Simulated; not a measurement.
# 1T-MnSe₂ monolayer: electron bands by spin

1T-MnSe₂ monolayer; a = 3.411 Å in the plane. Calculated with the PBE functional (a plane-wave cutoff of 420 eV and 18 × 18 × 1 k-points). The cell of 3 atoms carries a moment of 2.71 μB. Zero is the Fermi level, the same for both spins.

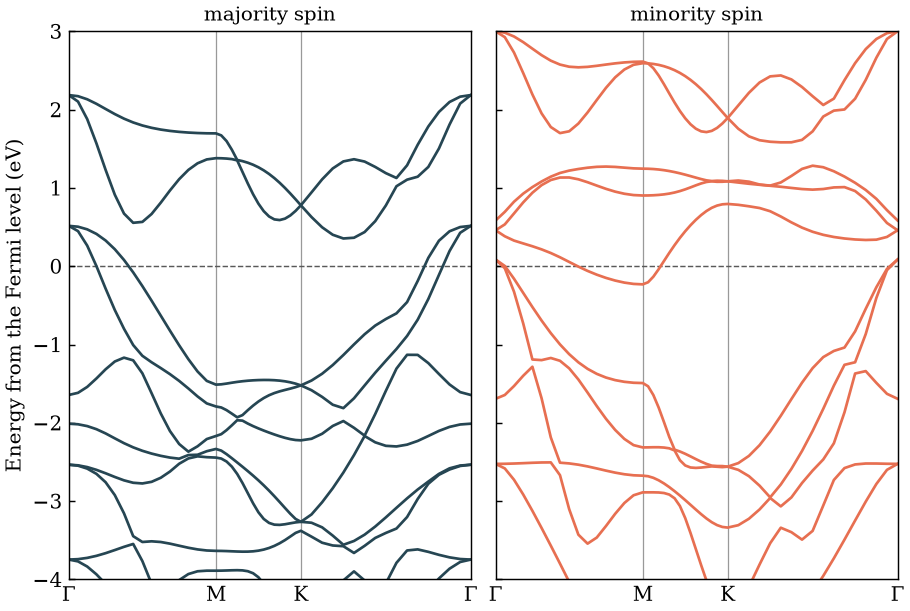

Two majority bands cross the Fermi level. Three minority bands cross the Fermi level. The bands are those of this one magnetic state; whether another order of the moments lies lower isn't tested here. The run leaves out spin–orbit coupling, which splits some of these bands by up to a few tenths of an eV.

The run (SCF, bands and DOS, PBE-D3(BJ), spin-polarised, MnSe2, 3 atoms, k-mesh 18×18×1, cutoff 420 eV) took 44 s on 2 threads of Arm Neoverse V1, shared host.
